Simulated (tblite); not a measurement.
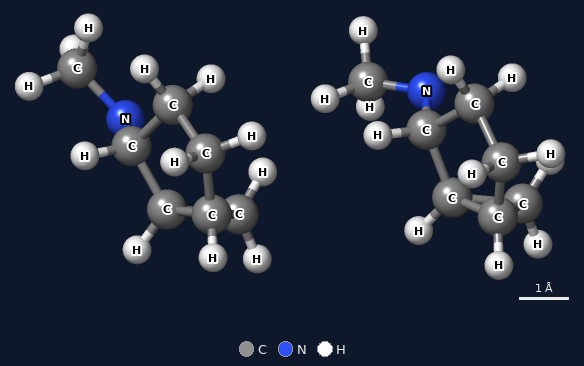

Two geometries of C7H12N (multiplicity 2), drawn at one scale. One is the start of a relaxation, the other its converged end. Style: ball-and-stick. Shown from a free direction.

Level of theory: GFN2-xTB geometry optimisation, gas phase (tblite 0.8.0). 

Which geometry has the lower energy?

The right one is the relaxed one. The atom that moves furthest after the best rigid fit is an H atom (1.21 Å). By element the largest moves are H 1.21 Å, N 0.72 Å, C 0.41 Å. Some distances before and after: C–N 1.461 → 1.403 Å, C–N 1.439 → 1.400 Å, C–C 1.509 → 1.539 Å, C–H 1.115 → 1.089 Å. Bond angles that change, for instance: C–C–C 123.2° → 117.1°, C–N–C 112.9° → 118.3°, C–C–C 121.4° → 117.0°. Groups turn about C–N by about 70°, C–N by about 65°. Over 97 geometry steps the energy falls by 24.0 kJ/mol. Cost: 0.56 s on 1 thread of Arm Neoverse V2, with other jobs on the host.
